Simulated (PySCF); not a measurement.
# Geometry relaxation of CH6GeS

- system: CH6GeS, SMILES [CH3][GeH2][SH]
- method: PBE0-D3(BJ)/def2-SVP geometry optimisation, gas phase (PySCF 2.14.0)

It belongs to a series of runs on one base structure; here: H on Ge replaced by CH3.

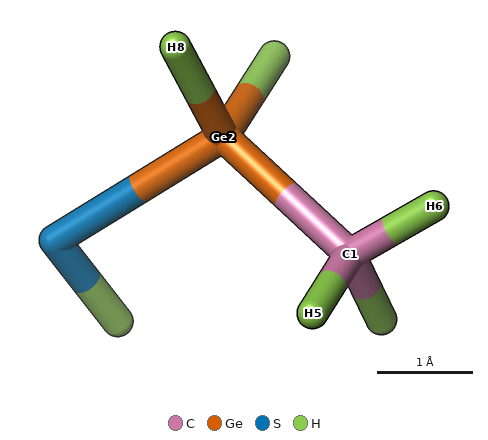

Figure 1. The starting structure (stick view, seen at a tilt; atoms are numbered from 1 in the order of the input). Sticks mark near contacts. Bond lengths as drawn: C–Ge 1.94 Å, C–H 1.08 to 1.12 Å, Ge–H 1.50 to 1.52 Å, Ge–S 2.20 Å and H–S 1.31 Å.

## Input file
```
{"job": {"xc": "PBE0", "basis": "def2-SVP", "d3": "d3bj", "grid": 1, "shake": 0.01, "kind": "geom"}, "charge": 0, "multiplicity": 1}
C     -1.203650     0.096540    -0.120730
Ge     0.593480    -0.636390    -0.051330
S      1.946330     0.745990     0.994220
H     -1.202130     1.054770    -0.691990
H     -1.591570     0.319420     0.868240
H     -1.907820    -0.570250    -0.606420
H      1.148570    -0.912400    -1.435830
H      0.668120    -1.918490     0.714590
H      1.606470     1.803670     0.295510
```

The first line tells a small driver script what to run in PySCF; the rest is the geometry in Å.

Run on 1 CPU thread, shared host.

Launch command:
```bash
OMP_NUM_THREADS=1 python <driver script> task.json out
```

## The program's output
```
step   0  E = -2516.06851741  max force = 0.019199
step   1  E = -2516.07122391  max force = 0.005958
step   2  E = -2516.07150625  max force = 0.000741
step   3  E = -2516.07152931  max force = 0.000529
step   4  E = -2516.07157351  max force = 0.001749
step   5  E = -2516.07159647  max force = 0.001343
step   6  E = -2516.07160796  max force = 0.000418
optimisation converged
```

## Trajectory as extended XYZ (Å, eV, eV/Å), 7 frames, from step=0 to step=6
```
9
Properties=species:S:1:pos:R:3:forces:R:3 step=0 energy=-68465.71168
C    -1.2037    0.0965   -0.1207    0.1946   0.8477  -0.4757
Ge    0.5935   -0.6364   -0.0513   -0.3607   0.3046  -0.3208
S     1.9463    0.7460    0.9942    0.6172  -0.5535   0.9873
H    -1.2021    1.0548   -0.6920    0.0544  -0.4277   0.2037
H    -1.5916    0.3194    0.8682   -0.0256   0.0487   0.5324
H    -1.9078   -0.5703   -0.6064   -0.2534  -0.4327  -0.3133
H     1.1486   -0.9124   -1.4358    0.0605  -0.0158  -0.5021
H     0.6681   -1.9185    0.7146    0.0078  -0.6524   0.5232
H     1.6065    1.8037    0.2955   -0.2948   0.8811  -0.6346
9
Properties=species:S:1:pos:R:3:forces:R:3 step=1 energy=-68465.78533
C    -1.0409    0.1659    0.0675   -0.0403  -0.0650   0.0557
Ge    0.7693   -0.5578    0.1337    0.0761  -0.1899   0.0074
S     2.1155    0.8270    1.2744   -0.1705   0.2347  -0.2448
H    -1.0539    1.1056   -0.4993    0.0237   0.0729  -0.0429
H    -1.4084    0.3668    1.0842    0.0340  -0.0125  -0.0060
H    -1.7269   -0.5410   -0.4243    0.0444  -0.0136   0.0038
H     1.3110   -0.7993   -1.3035   -0.0495   0.0530   0.1860
H     0.8421   -1.8832    0.9432   -0.0224   0.2268  -0.1460
H     1.7827    1.9288    0.5387    0.1046  -0.3064   0.1869
9
Properties=species:S:1:pos:R:3:forces:R:3 step=2 energy=-68465.79301
C    -1.0410    0.1655    0.0665   -0.0343   0.0211  -0.0033
Ge    0.7661   -0.5555    0.1345    0.0239  -0.0126   0.0208
S     2.1045    0.8242    1.2785   -0.0381   0.0209  -0.0203
H    -1.0517    1.1095   -0.4984    0.0006  -0.0098   0.0083
H    -1.4073    0.3600    1.0843    0.0083  -0.0015  -0.0027
H    -1.7199   -0.5446   -0.4294    0.0081  -0.0015  -0.0028
H     1.3141   -0.7871   -1.2883    0.0116   0.0187  -0.0095
H     0.8334   -1.8696    0.9317   -0.0069  -0.0032  -0.0036
H     1.7923    1.9105    0.5353    0.0268  -0.0321   0.0132
9
Properties=species:S:1:pos:R:3:forces:R:3 step=3 energy=-68465.79364
C    -1.0435    0.1659    0.0645   -0.0085   0.0030  -0.0051
Ge    0.7648   -0.5543    0.1359    0.0004   0.0076   0.0023
S     2.0976    0.8218    1.2877   -0.0098  -0.0157   0.0272
H    -1.0538    1.1120   -0.4962    0.0003  -0.0022   0.0031
H    -1.4117    0.3552    1.0824    0.0026  -0.0010   0.0005
H    -1.7188   -0.5440   -0.4363   -0.0002   0.0004  -0.0025
H     1.3215   -0.7770   -1.2849    0.0058   0.0120  -0.0112
H     0.8272   -1.8706    0.9280   -0.0015  -0.0158   0.0038
H     1.8073    1.9039    0.5334    0.0109   0.0117  -0.0181
9
Properties=species:S:1:pos:R:3:forces:R:3 step=4 energy=-68465.79484
C    -1.0523    0.1671    0.0555    0.0416  -0.0278  -0.0060
Ge    0.7591   -0.5485    0.1401   -0.0400   0.0300  -0.0290
S     2.0730    0.8111    1.3272    0.0281  -0.0537   0.0899
H    -1.0607    1.1217   -0.4897   -0.0012   0.0094  -0.0033
H    -1.4290    0.3376    1.0733   -0.0123   0.0023   0.0031
H    -1.7164   -0.5402   -0.4632   -0.0143   0.0061  -0.0004
H     1.3449   -0.7399   -1.2736   -0.0069  -0.0038  -0.0080
H     0.8053   -1.8759    0.9132    0.0111  -0.0249   0.0072
H     1.8666    1.8796    0.5316   -0.0062   0.0624  -0.0537
9
Properties=species:S:1:pos:R:3:forces:R:3 step=5 energy=-68465.79547
C    -1.0587    0.1687    0.0474    0.0469  -0.0284  -0.0004
Ge    0.7538   -0.5434    0.1424   -0.0409   0.0260  -0.0255
S     2.0552    0.8003    1.3608    0.0245  -0.0388   0.0691
H    -1.0651    1.1300   -0.4856   -0.0007   0.0111  -0.0038
H    -1.4442    0.3256    1.0643   -0.0149   0.0032   0.0016
H    -1.7162   -0.5345   -0.4850   -0.0143   0.0066  -0.0002
H     1.3588   -0.7121   -1.2661   -0.0095  -0.0084  -0.0046
H     0.7907   -1.8809    0.8993    0.0126  -0.0180   0.0021
H     1.9162    1.8592    0.5369   -0.0037   0.0468  -0.0383
9
Properties=species:S:1:pos:R:3:forces:R:3 step=6 energy=-68465.79578
C    -1.0628    0.1713    0.0421    0.0215  -0.0111   0.0048
Ge    0.7486   -0.5401    0.1430   -0.0170   0.0093  -0.0066
S     2.0453    0.7884    1.3855    0.0081  -0.0098   0.0154
H    -1.0661    1.1377   -0.4820    0.0010   0.0056  -0.0007
H    -1.4563    0.3196    1.0575   -0.0081   0.0021  -0.0005
H    -1.7180   -0.5263   -0.5006   -0.0057   0.0044  -0.0010
H     1.3634   -0.6939   -1.2630   -0.0059  -0.0054  -0.0021
H     0.7820   -1.8865    0.8862    0.0067  -0.0045  -0.0039
H     1.9545    1.8426    0.5460   -0.0007   0.0094  -0.0052
```

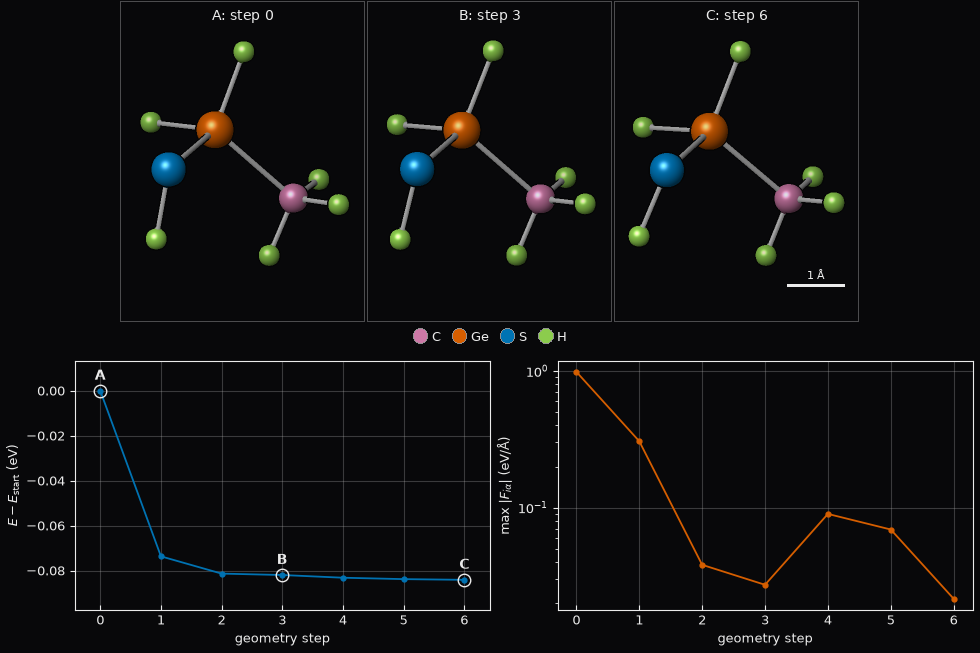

Figure 2. Frames of the relaxation (ball-and-stick view, seen at a tilt) above the curves, on which the letters mark them (steps are counted from 0).

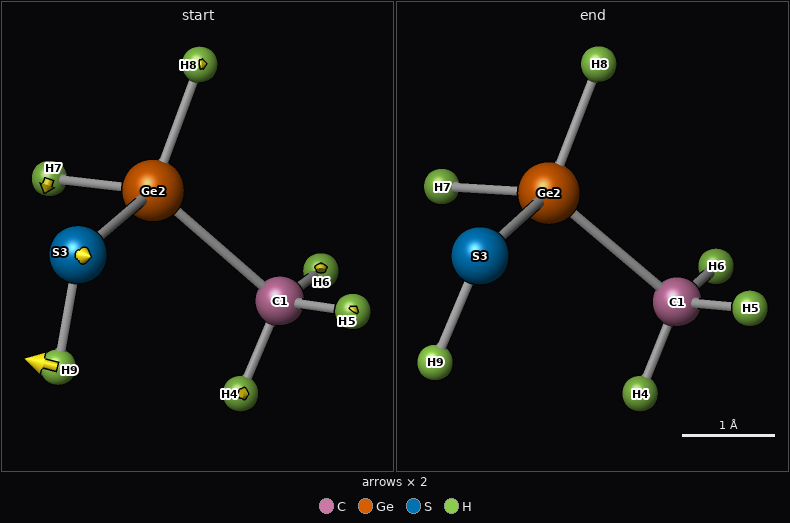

Figure 3. Before (left) and after (right) the relaxation, at one scale (ball-and-stick view, seen at a tilt). The yellow arrows give the displacements, magnified 2 times. The energy falls by 0.084 eV in 6 geometry steps. The largest force component goes from 0.99 to 0.021 eV/Å. The atom that moves furthest after the best rigid fit is H9 (0.20 Å). Largest moves by element: H 0.20 Å, S 0.11 Å, C 0.04 Å, Ge 0.03 Å. Among the contacts that change: Ge2–H8 1.495 → 1.538 Å, S3–H9 1.312 → 1.351 Å, Ge2–S3 2.199 → 2.234 Å, Ge2–H7 1.517 → 1.542 Å. Among the angles that change: H7–Ge2–H8 107.1° → 110.2°, Ge2–C1–H5 112.1° → 109.5°, Ge2–C1–H6 112.6° → 110.3°. (Atoms are counted from 1 in the order of the input.)

## Key numbers

```csv
quantity,value
outcome,converged
total energy,−2516.071608 hartree
dipole moment,1.99 D
point group,C1
wall time,20 s
peak memory,0.39 GiB
```

Hardware: one thread of Arm Neoverse V2. The machine was shared with other jobs.
